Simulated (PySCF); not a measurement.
## CH₂NSi: GW calculation

CH₂NSi, multiplicity 2, computed with G0W0 (BP86)/ANO-RCC-VDZ, UKS, sfX2C (PySCF 2.14.0).

The geometry comes from this level: PBE0-D4/def2-TZVP.

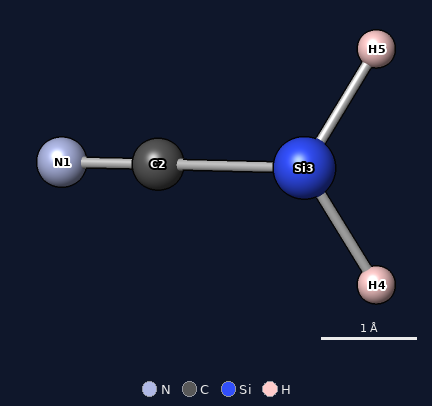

*The input geometry (ball-and-stick view, seen at a tilt; atoms are numbered from 1 in the order of the input).*

Bond lengths as drawn: C–N 1.15 Å, C–Si 1.83 Å and H–Si 1.48 Å.

## The input (job.py)
```python
# N#C[SiH2]
from pyscf import gto, dft
from pyscf.gw.ugw_ac import UGWAC

molecule = gto.Mole()
molecule.atom = '''
N      1.041800    -1.219200     1.572300
C      0.565900    -0.625200     0.703900
Si    -0.092000     0.267800    -0.751900
H     -1.455400    -0.223000    -1.053700
H     -0.010400     1.726000    -0.511800
'''
molecule.charge = 0
molecule.verbose = 3
molecule.basis = 'ano-rcc-vdz'
molecule.max_memory = 1860
molecule.spin = 1
molecule.build()

mf = dft.UKS(molecule, xc='bp86')
mf = mf.sfx2c1e()
mf.conv_tol = 1e-10
mf.grids.level = 4
mf.kernel()
if not mf.converged:
    mf = mf.newton().run(mf.mo_coeff, mf.mo_occ)

etot = mf.e_tot
print('Final energy', etot)

nocc = molecule.nelec[0]
orbs = list(range(max(0, nocc - 2), min(molecule.nao, nocc + 2)))
mygw = UGWAC(mf)
mygw.orbs = orbs
mygw.kernel()
for s in range(2):
    print('spin', s)
    for p in orbs:
        print('%4d %12.4f %12.4f' % (p + 1, mf.mo_energy[s][p] * 27.211386, mygw.mo_energy[s][p] * 27.211386))
```

Launched with:
```bash
OMP_NUM_THREADS=1 python job.py
```

## The program's output
```
WARN: HOMO -0.192736637562464 >= LUMO -0.192736637562464

converged SCF energy = -384.153913593668  <S^2> = 0.75239563  2S+1 = 2.0023942
Final energy -384.1539135936682

WARN: Even tempered Gaussians are generated as DF auxbasis for  N C Si H

WARN: GW QP energies may not be sorted from min to max

spin 0
  14      -8.5838     -11.3433
  15      -6.1832      -8.3124
  16      -1.3753       2.6982
  17      -0.9641       2.5432
spin 1
  14      -8.4799     -10.8916
  15      -4.6258      -0.9984
  16      -1.2266       2.9368
  17      -0.7107       2.8672
```

## Key numbers

| quantity | value |
| --- | --- |
| outcome | converged |
| total energy | −384.153914 hartree |
| basis functions | 35 |
| ⟨S²⟩ | 0.752 |
| dipole moment | 3.47 D |
| hardware | 1 thread of Arm Neoverse V1, 24 GiB of memory available, shared host |
| wall time | 11 s |
| peak memory | 0.29 GiB |
